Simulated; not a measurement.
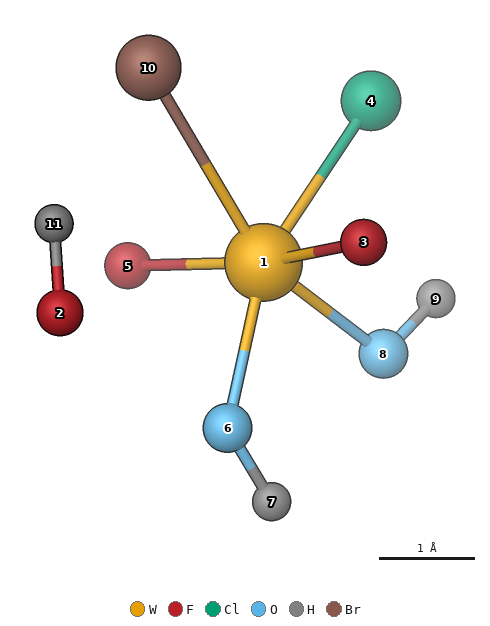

Figure 1. The structure as given in the input (ball-and-stick view, seen at a tilt; atoms are numbered from 1 in the order of the input). Sticks mark near contacts. Bond lengths as drawn: Br–W 2.57 Å, Cl–W 2.39 Å, F–H 0.95 Å, F–W 1.87 Å, H–O 0.98 Å and O–W 1.87 to 1.92 Å.

## WH₃BrClO₂F₃: molecular dynamics (part 1 of 3)

- system: WH₃BrClO₂F₃
- method: RKS PBE/def2-SVP

It belongs to a series of runs on one base structure; here: dynamics from the highest image of the converged band. Figures and captions count atoms from 1; the log counts them from 0 in places.

## Input
```yaml
crystal:
  periodic: [false, false, false]
  atoms:
    - { symbol: W, position_ang: [0.265446, 0.36447, -0.070182] }
    - { symbol: F, position_ang: [1.145548, -0.544156, 2.721427] }
    - { symbol: F, position_ang: [2.103741, 0.21739, -0.404853] }
    - { symbol: Cl, position_ang: [0.005679, 2.26393, -1.494852] }
    - { symbol: F, position_ang: [-1.396779, 0.624389, 0.756631] }
    - { symbol: O, position_ang: [0.195396, -1.447736, 0.373904] }
    - { symbol: H, position_ang: [-0.093033, -2.148688, -0.247472] }
    - { symbol: O, position_ang: [-0.361681, -0.39239, -1.722222] }
    - { symbol: H, position_ang: [-0.512434, 0.283054, -2.421802] }
    - { symbol: Br, position_ang: [1.014062, 2.219669, 1.547643] }
    - { symbol: H, position_ang: [1.290551, 0.387069, 2.827078] }
basis:
  gaussian: { orbitals: def2-SVP }
hamiltonian:
  xc: pbe
md:
  timestep: 0.5
  n_steps: 200
  ensemble: nve
  temperature: 300.0
  initial_velocities: maxwell_boltzmann
  seed: 8638
```

Machine: 4 threads of Arm Neoverse V2, 24 GiB of memory available, shared host.

Run as:
```bash
dft run input.yaml --threads 4 --pin off --max-ram 5120MiB --backend cpu --events-out ev --progress --plain --runs-dir out
```

## The program's output
```
Engine: dft, aarch64-unknown-linux-gnu
Functional definition: PBE
  parameter kappa = 0.804
  parameter beta = 0.06672455060314922
  exchange = pbe_x(kappa = kappa, mu = beta*pi^2/3)
  correlation = pbe_c(beta = beta)
1751 factors; their error is unknown
mean field evaluation 1: about -96627.8822 eV, gradient 1.0e2 eV
mean field evaluation 2: about -96273.4432 eV, gradient 3.5e2 eV
mean field evaluation 4: about -96642.3175 eV, gradient 5.1e1 eV
mean field evaluation 8: about -96646.9403 eV, gradient 1.3e0 eV
mean field evaluation 16: about -96646.8154 eV, gradient 1.3e-2 eV
mean field -96646.81543964 eV, -3551.7049578424 hartree, gradient 1.9e-5 eV, S^2 0.000000; 0 other end points of the search recorded, 0 dependent functions left out
the calculation of the forces begins
reference -96646.81551081 eV, -3551.7049604578 hartree; 56, 56 occupied and 111, 111 virtual orbitals, 1751 factors
md step     0: t =     0.00 fs  T =   300.0 K  F+E_penalty+E_count = -96646.81543964 eV  E_kin = 0.349002 eV  conserved = -96646.46643764 eV  (37 SCF iters)
these checks for a lower state are left out or cut short: starts, cluster_reference, orbital_swaps, neighbouring_geometries, increment
1751 factors; their error is unknown
mean field evaluation 32: about -96646.8118 eV, gradient 2.0e-5 eV
mean field -96646.81175949 eV, -3551.7048225994 hartree, gradient 2.0e-5 eV, S^2 0.000000; 0 other end points of the search recorded, 0 dependent functions left out
the calculation of the forces begins
reference -96646.81183069 eV, -3551.7048252160 hartree; 56, 56 occupied and 111, 111 virtual orbitals, 1751 factors
md step     1: t =     0.50 fs  T =   296.9 K  F+E_penalty+E_count = -96646.81175949 eV  E_kin = 0.345409 eV  conserved = -96646.46635055 eV  (36 SCF iters)
[... from here on the SCF iterations and repeated set-up lines of each step are left out, up to the last step ...]
md step     2: t =     1.00 fs  T =   288.7 K  F+E_penalty+E_count = -96646.80198379 eV  E_kin = 0.335870 eV  conserved = -96646.46611350 eV  (36 SCF iters)
md step     3: t =     1.50 fs  T =   278.4 K  F+E_penalty+E_count = -96646.78976861 eV  E_kin = 0.323932 eV  conserved = -96646.46583678 eV  (35 SCF iters)
md step     4: t =     2.00 fs  T =   269.6 K  F+E_penalty+E_count = -96646.77935000 eV  E_kin = 0.313681 eV  conserved = -96646.46566862 eV  (35 SCF iters)
md step     5: t =     2.50 fs  T =   264.4 K  F+E_penalty+E_count = -96646.77329848 eV  E_kin = 0.307596 eV  conserved = -96646.46570296 eV  (35 SCF iters)
md step     6: t =     3.00 fs  T =   262.3 K  F+E_penalty+E_count = -96646.77111391 eV  E_kin = 0.305202 eV  conserved = -96646.46591175 eV  (35 SCF iters)
md step     7: t =     3.50 fs  T =   260.9 K  F+E_penalty+E_count = -96646.76963052 eV  E_kin = 0.303463 eV  conserved = -96646.46616711 eV  (36 SCF iters)
md step     8: t =     4.00 fs  T =   256.7 K  F+E_penalty+E_count = -96646.76493176 eV  E_kin = 0.298603 eV  conserved = -96646.46632860 eV  (36 SCF iters)
md step     9: t =     4.50 fs  T =   247.7 K  F+E_penalty+E_count = -96646.75448545 eV  E_kin = 0.288161 eV  conserved = -96646.46632445 eV  (35 SCF iters)
md step    10: t =     5.00 fs  T =   233.9 K  F+E_penalty+E_count = -96646.73828451 eV  E_kin = 0.272112 eV  conserved = -96646.46617206 eV  (36 SCF iters)
md step    11: t =     5.50 fs  T =   217.2 K  F+E_penalty+E_count = -96646.71863833 eV  E_kin = 0.252692 eV  conserved = -96646.46594614 eV  (35 SCF iters)
md step    12: t =     6.00 fs  T =   200.5 K  F+E_penalty+E_count = -96646.69904165 eV  E_kin = 0.233306 eV  conserved = -96646.46573527 eV  (36 SCF iters)
md step    13: t =     6.50 fs  T =   186.7 K  F+E_penalty+E_count = -96646.68279149 eV  E_kin = 0.217182 eV  conserved = -96646.46560903 eV  (36 SCF iters)
md step    14: t =     7.00 fs  T =   177.3 K  F+E_penalty+E_count = -96646.67187437 eV  E_kin = 0.206271 eV  conserved = -96646.46560302 eV  (35 SCF iters)
md step    15: t =     7.50 fs  T =   172.5 K  F+E_penalty+E_count = -96646.66638738 eV  E_kin = 0.200672 eV  conserved = -96646.46571490 eV  (36 SCF iters)
md step    16: t =     8.00 fs  T =   170.8 K  F+E_penalty+E_count = -96646.66457465 eV  E_kin = 0.198669 eV  conserved = -96646.46590555 eV  (36 SCF iters)
md step    17: t =     8.50 fs  T =   169.6 K  F+E_penalty+E_count = -96646.66346270 eV  E_kin = 0.197357 eV  conserved = -96646.46610569 eV  (36 SCF iters)
md step    18: t =     9.00 fs  T =   166.5 K  F+E_penalty+E_count = -96646.65998007 eV  E_kin = 0.193750 eV  conserved = -96646.46623019 eV  (36 SCF iters)
md step    19: t =     9.50 fs  T =   160.0 K  F+E_penalty+E_count = -96646.65229094 eV  E_kin = 0.186082 eV  conserved = -96646.46620918 eV  (36 SCF iters)
md step    20: t =    10.00 fs  T =   150.3 K  F+E_penalty+E_count = -96646.64084225 eV  E_kin = 0.174812 eV  conserved = -96646.46603056 eV  (38 SCF iters)
md step    21: t =    10.50 fs  T =   139.9 K  F+E_penalty+E_count = -96646.62849683 eV  E_kin = 0.162731 eV  conserved = -96646.46576583 eV  (38 SCF iters)
md step    22: t =    11.00 fs  T =   132.2 K  F+E_penalty+E_count = -96646.61938457 eV  E_kin = 0.153834 eV  conserved = -96646.46555034 eV  (37 SCF iters)
md step    23: t =    11.50 fs  T =   130.1 K  F+E_penalty+E_count = -96646.61682739 eV  E_kin = 0.151321 eV  conserved = -96646.46550674 eV  (36 SCF iters)
md step    24: t =    12.00 fs  T =   133.9 K  F+E_penalty+E_count = -96646.62149099 eV  E_kin = 0.155829 eV  conserved = -96646.46566240 eV  (36 SCF iters)
md step    25: t =    12.50 fs  T =   141.9 K  F+E_penalty+E_count = -96646.63097616 eV  E_kin = 0.165045 eV  conserved = -96646.46593076 eV  (36 SCF iters)
md step    26: t =    13.00 fs  T =   150.4 K  F+E_penalty+E_count = -96646.64112206 eV  E_kin = 0.174950 eV  conserved = -96646.46617252 eV  (36 SCF iters)
md step    27: t =    13.50 fs  T =   156.3 K  F+E_penalty+E_count = -96646.64812639 eV  E_kin = 0.181844 eV  conserved = -96646.46628193 eV  (36 SCF iters)
md step    28: t =    14.00 fs  T =   158.1 K  F+E_penalty+E_count = -96646.65020336 eV  E_kin = 0.183972 eV  conserved = -96646.46623171 eV  (36 SCF iters)
md step    29: t =    14.50 fs  T =   156.4 K  F+E_penalty+E_count = -96646.64805535 eV  E_kin = 0.181990 eV  conserved = -96646.46606575 eV  (36 SCF iters)
md step    30: t =    15.00 fs  T =   153.3 K  F+E_penalty+E_count = -96646.64423059 eV  E_kin = 0.178368 eV  conserved = -96646.46586285 eV  (36 SCF iters)
md step    31: t =    15.50 fs  T =   151.5 K  F+E_penalty+E_count = -96646.64189885 eV  E_kin = 0.176196 eV  conserved = -96646.46570237 eV  (36 SCF iters)
md step    32: t =    16.00 fs  T =   153.0 K  F+E_penalty+E_count = -96646.64359685 eV  E_kin = 0.177958 eV  conserved = -96646.46563929 eV  (35 SCF iters)
md step    33: t =    16.50 fs  T =   158.7 K  F+E_penalty+E_count = -96646.65032674 eV  E_kin = 0.184631 eV  conserved = -96646.46569609 eV  (36 SCF iters)
md step    34: t =    17.00 fs  T =   167.9 K  F+E_penalty+E_count = -96646.66119105 eV  E_kin = 0.195333 eV  conserved = -96646.46585763 eV  (36 SCF iters)
md step    35: t =    17.50 fs  T =   178.4 K  F+E_penalty+E_count = -96646.67364170 eV  E_kin = 0.207570 eV  conserved = -96646.46607141 eV  (36 SCF iters)
md step    36: t =    18.00 fs  T =   187.4 K  F+E_penalty+E_count = -96646.68432396 eV  E_kin = 0.218066 eV  conserved = -96646.46625781 eV  (36 SCF iters)
md step    37: t =    18.50 fs  T =   192.6 K  F+E_penalty+E_count = -96646.69034334 eV  E_kin = 0.224011 eV  conserved = -96646.46633257 eV  (36 SCF iters)
md step    38: t =    19.00 fs  T =   192.8 K  F+E_penalty+E_count = -96646.69056125 eV  E_kin = 0.224313 eV  conserved = -96646.46624819 eV  (36 SCF iters)
md step    39: t =    19.50 fs  T =   189.3 K  F+E_penalty+E_count = -96646.68629376 eV  E_kin = 0.220262 eV  conserved = -96646.46603196 eV  (36 SCF iters)
md step    40: t =    20.00 fs  T =   184.9 K  F+E_penalty+E_count = -96646.68084943 eV  E_kin = 0.215058 eV  conserved = -96646.46579122 eV  (36 SCF iters)
md step    41: t =    20.50 fs  T =   182.4 K  F+E_penalty+E_count = -96646.67787977 eV  E_kin = 0.212220 eV  conserved = -96646.46566026 eV  (35 SCF iters)
md step    42: t =    21.00 fs  T =   183.7 K  F+E_penalty+E_count = -96646.67936387 eV  E_kin = 0.213651 eV  conserved = -96646.46571256 eV  (38 SCF iters)
md step    43: t =    21.50 fs  T =   187.9 K  F+E_penalty+E_count = -96646.68449772 eV  E_kin = 0.218583 eV  conserved = -96646.46591441 eV  (35 SCF iters)
md step    44: t =    22.00 fs  T =   192.6 K  F+E_penalty+E_count = -96646.69020728 eV  E_kin = 0.224058 eV  conserved = -96646.46614912 eV  (35 SCF iters)
md step    45: t =    22.50 fs  T =   194.8 K  F+E_penalty+E_count = -96646.69289929 eV  E_kin = 0.226603 eV  conserved = -96646.46629598 eV  (35 SCF iters)
md step    46: t =    23.00 fs  T =   192.6 K  F+E_penalty+E_count = -96646.69030693 eV  E_kin = 0.224013 eV  conserved = -96646.46629378 eV  (36 SCF iters)
md step    47: t =    23.50 fs  T =   185.9 K  F+E_penalty+E_count = -96646.68246015 eV  E_kin = 0.216304 eV  conserved = -96646.46615638 eV  (36 SCF iters)
md step    48: t =    24.00 fs  T =   176.7 K  F+E_penalty+E_count = -96646.67150247 eV  E_kin = 0.205552 eV  conserved = -96646.46595019 eV  (36 SCF iters)
md step    49: t =    24.50 fs  T =   167.5 K  F+E_penalty+E_count = -96646.66067274 eV  E_kin = 0.194915 eV  conserved = -96646.46575765 eV  (35 SCF iters)
md step    50: t =    25.00 fs  T =   161.0 K  F+E_penalty+E_count = -96646.65300197 eV  E_kin = 0.187353 eV  conserved = -96646.46564878 eV  (35 SCF iters)
md step    51: t =    25.50 fs  T =   158.6 K  F+E_penalty+E_count = -96646.65019985 eV  E_kin = 0.184538 eV  conserved = -96646.46566168 eV  (34 SCF iters)
md step    52: t =    26.00 fs  T =   160.1 K  F+E_penalty+E_count = -96646.65204543 eV  E_kin = 0.186251 eV  conserved = -96646.46579407 eV  (36 SCF iters)
md step    53: t =    26.50 fs  T =   163.7 K  F+E_penalty+E_count = -96646.65643420 eV  E_kin = 0.190433 eV  conserved = -96646.46600092 eV  (36 SCF iters)
md step    54: t =    27.00 fs  T =   166.7 K  F+E_penalty+E_count = -96646.66010936 eV  E_kin = 0.193907 eV  conserved = -96646.46620258 eV  (36 SCF iters)
md step    55: t =    27.50 fs  T =   166.4 K  F+E_penalty+E_count = -96646.65993605 eV  E_kin = 0.193629 eV  conserved = -96646.46630658 eV  (35 SCF iters)
md step    56: t =    28.00 fs  T =   161.7 K  F+E_penalty+E_count = -96646.65433986 eV  E_kin = 0.188091 eV  conserved = -96646.46624860 eV  (36 SCF iters)
md step    57: t =    28.50 fs  T =   153.2 K  F+E_penalty+E_count = -96646.64426965 eV  E_kin = 0.178232 eV  conserved = -96646.46603730 eV  (36 SCF iters)
md step    58: t =    29.00 fs  T =   143.8 K  F+E_penalty+E_count = -96646.63301638 eV  E_kin = 0.167246 eV  conserved = -96646.46577072 eV  (36 SCF iters)
md step    59: t =    29.50 fs  T =   136.8 K  F+E_penalty+E_count = -96646.62468525 eV  E_kin = 0.159092 eV  conserved = -96646.46559315 eV  (36 SCF iters)
md step    60: t =    30.00 fs  T =   134.4 K  F+E_penalty+E_count = -96646.62200458 eV  E_kin = 0.156399 eV  conserved = -96646.46560514 eV  (35 SCF iters)
md step    61: t =    30.50 fs  T =   136.7 K  F+E_penalty+E_count = -96646.62480602 eV  E_kin = 0.159010 eV  conserved = -96646.46579606 eV  (35 SCF iters)
md step    62: t =    31.00 fs  T =   141.1 K  F+E_penalty+E_count = -96646.63017923 eV  E_kin = 0.164126 eV  conserved = -96646.46605336 eV  (35 SCF iters)
md step    63: t =    31.50 fs  T =   144.3 K  F+E_penalty+E_count = -96646.63415464 eV  E_kin = 0.167913 eV  conserved = -96646.46624194 eV  (35 SCF iters)
md step    64: t =    32.00 fs  T =   144.0 K  F+E_penalty+E_count = -96646.63377188 eV  E_kin = 0.167492 eV  conserved = -96646.46628037 eV  (38 SCF iters)
md step    65: t =    32.50 fs  T =   139.4 K  F+E_penalty+E_count = -96646.62836665 eV  E_kin = 0.162197 eV  conserved = -96646.46616961 eV  (36 SCF iters)
md step    66: t =    33.00 fs  T =   132.1 K  F+E_penalty+E_count = -96646.61960439 eV  E_kin = 0.153631 eV  conserved = -96646.46597330 eV  (36 SCF iters)
md step    67: t =    33.50 fs  T =   124.4 K  F+E_penalty+E_count = -96646.61052162 eV  E_kin = 0.144743 eV  conserved = -96646.46577822 eV  (35 SCF iters)
md step    68: t =    34.00 fs  T =   119.1 K  F+E_penalty+E_count = -96646.60417041 eV  E_kin = 0.138511 eV  conserved = -96646.46565968 eV  (35 SCF iters)
md step    69: t =    34.50 fs  T =   117.6 K  F+E_penalty+E_count = -96646.60241902 eV  E_kin = 0.136759 eV  conserved = -96646.46566015 eV  (35 SCF iters)
md step    70: t =    35.00 fs  T =   119.9 K  F+E_penalty+E_count = -96646.60526671 eV  E_kin = 0.139486 eV  conserved = -96646.46578067 eV  (35 SCF iters)
md step    71: t =    35.50 fs  T =   124.5 K  F+E_penalty+E_count = -96646.61083359 eV  E_kin = 0.144854 eV  conserved = -96646.46597929 eV  (35 SCF iters)
md step    72: t =    36.00 fs  T =   128.8 K  F+E_penalty+E_count = -96646.61603671 eV  E_kin = 0.149857 eV  conserved = -96646.46617988 eV  (35 SCF iters)
md step    73: t =    36.50 fs  T =   130.2 K  F+E_penalty+E_count = -96646.61779682 eV  E_kin = 0.151502 eV  conserved = -96646.46629466 eV  (35 SCF iters)
md step    74: t =    37.00 fs  T =   127.3 K  F+E_penalty+E_count = -96646.61440264 eV  E_kin = 0.148142 eV  conserved = -96646.46626100 eV  (35 SCF iters)
md step    75: t =    37.50 fs  T =   120.7 K  F+E_penalty+E_count = -96646.60644678 eV  E_kin = 0.140364 eV  conserved = -96646.46608249 eV  (35 SCF iters)
md step    76: t =    38.00 fs  T =   112.5 K  F+E_penalty+E_count = -96646.59672632 eV  E_kin = 0.130882 eV  conserved = -96646.46584390 eV  (34 SCF iters)
md step    77: t =    38.50 fs  T =   105.9 K  F+E_penalty+E_count = -96646.58891543 eV  E_kin = 0.123241 eV  conserved = -96646.46567461 eV  (34 SCF iters)
md step    78: t =    39.00 fs  T =   103.1 K  F+E_penalty+E_count = -96646.58559686 eV  E_kin = 0.119927 eV  conserved = -96646.46566966 eV  (33 SCF iters)
md step    79: t =    39.50 fs  T =   104.0 K  F+E_penalty+E_count = -96646.58683497 eV  E_kin = 0.121010 eV  conserved = -96646.46582507 eV  (35 SCF iters)
md step    80: t =    40.00 fs  T =   106.8 K  F+E_penalty+E_count = -96646.59023144 eV  E_kin = 0.124187 eV  conserved = -96646.46604444 eV  (35 SCF iters)
md step    81: t =    40.50 fs  T =   108.5 K  F+E_penalty+E_count = -96646.59237546 eV  E_kin = 0.126168 eV  conserved = -96646.46620704 eV  (35 SCF iters)
md step    82: t =    41.00 fs  T =   107.0 K  F+E_penalty+E_count = -96646.59068900 eV  E_kin = 0.124451 eV  conserved = -96646.46623849 eV  (35 SCF iters)
md step    83: t =    41.50 fs  T =   101.8 K  F+E_penalty+E_count = -96646.58460084 eV  E_kin = 0.118464 eV  conserved = -96646.46613719 eV  (35 SCF iters)
md step    84: t =    42.00 fs  T =    94.3 K  F+E_penalty+E_count = -96646.57561222 eV  E_kin = 0.109654 eV  conserved = -96646.46595796 eV  (35 SCF iters)
md step    85: t =    42.50 fs  T =    86.6 K  F+E_penalty+E_count = -96646.56647622 eV  E_kin = 0.100700 eV  conserved = -96646.46577628 eV  (35 SCF iters)
md step    86: t =    43.00 fs  T =    81.1 K  F+E_penalty+E_count = -96646.56001894 eV  E_kin = 0.094361 eV  conserved = -96646.46565796 eV  (38 SCF iters)
md step    87: t =    43.50 fs  T =    79.5 K  F+E_penalty+E_count = -96646.55809021 eV  E_kin = 0.092449 eV  conserved = -96646.46564124 eV  (36 SCF iters)
md step    88: t =    44.00 fs  T =    81.9 K  F+E_penalty+E_count = -96646.56095489 eV  E_kin = 0.095227 eV  conserved = -96646.46572744 eV  (36 SCF iters)
md step    89: t =    44.50 fs  T =    87.1 K  F+E_penalty+E_count = -96646.56726748 eV  E_kin = 0.101385 eV  conserved = -96646.46588242 eV  (36 SCF iters)
md step    90: t =    45.00 fs  T =    93.3 K  F+E_penalty+E_count = -96646.57462060 eV  E_kin = 0.108576 eV  conserved = -96646.46604448 eV  (36 SCF iters)
md step    91: t =    45.50 fs  T =    98.3 K  F+E_penalty+E_count = -96646.58052316 eV  E_kin = 0.114380 eV  conserved = -96646.46614338 eV  (36 SCF iters)
md step    92: t =    46.00 fs  T =   100.9 K  F+E_penalty+E_count = -96646.58349654 eV  E_kin = 0.117368 eV  conserved = -96646.46612896 eV  (36 SCF iters)
md step    93: t =    46.50 fs  T =   101.3 K  F+E_penalty+E_count = -96646.58383370 eV  E_kin = 0.117833 eV  conserved = -96646.46600048 eV  (36 SCF iters)
md step    94: t =    47.00 fs  T =   101.2 K  F+E_penalty+E_count = -96646.58357422 eV  E_kin = 0.117755 eV  conserved = -96646.46581942 eV  (36 SCF iters)
md step    95: t =    47.50 fs  T =   103.0 K  F+E_penalty+E_count = -96646.58554015 eV  E_kin = 0.119856 eV  conserved = -96646.46568429 eV  (36 SCF iters)
md step    96: t =    48.00 fs  T =   108.4 K  F+E_penalty+E_count = -96646.59183414 eV  E_kin = 0.126161 eV  conserved = -96646.46567287 eV  (34 SCF iters)
md step    97: t =    48.50 fs  T =   117.7 K  F+E_penalty+E_count = -96646.60265949 eV  E_kin = 0.136867 eV  conserved = -96646.46579237 eV  (36 SCF iters)
md step    98: t =    49.00 fs  T =   129.1 K  F+E_penalty+E_count = -96646.61620603 eV  E_kin = 0.150229 eV  conserved = -96646.46597713 eV  (36 SCF iters)
md step    99: t =    49.50 fs  T =   140.5 K  F+E_penalty+E_count = -96646.62963604 eV  E_kin = 0.163501 eV  conserved = -96646.46613542 eV  (36 SCF iters)
md step   100: t =    50.00 fs  T =   149.8 K  F+E_penalty+E_count = -96646.64048664 eV  E_kin = 0.174283 eV  conserved = -96646.46620351 eV  (36 SCF iters)
md step   101: t =    50.50 fs  T =   156.0 K  F+E_penalty+E_count = -96646.64767933 eV  E_kin = 0.181512 eV  conserved = -96646.46616756 eV  (36 SCF iters)
md step   102: t =    51.00 fs  T =   159.6 K  F+E_penalty+E_count = -96646.65175649 eV  E_kin = 0.185698 eV  conserved = -96646.46605832 eV  (35 SCF iters)
md step   103: t =    51.50 fs  T =   162.0 K  F+E_penalty+E_count = -96646.65442793 eV  E_kin = 0.188500 eV  conserved = -96646.46592753 eV  (36 SCF iters)
md step   104: t =    52.00 fs  T =   165.0 K  F+E_penalty+E_count = -96646.65775972 eV  E_kin = 0.191933 eV  conserved = -96646.46582695 eV  (35 SCF iters)
```

Run time: the PBE/def2-SVP dynamics run behind this (11 atoms in its input) needed 8.8 min (wall time) on 4 threads of Arm Neoverse V2. The machine was shared with other jobs. The program was a development build.
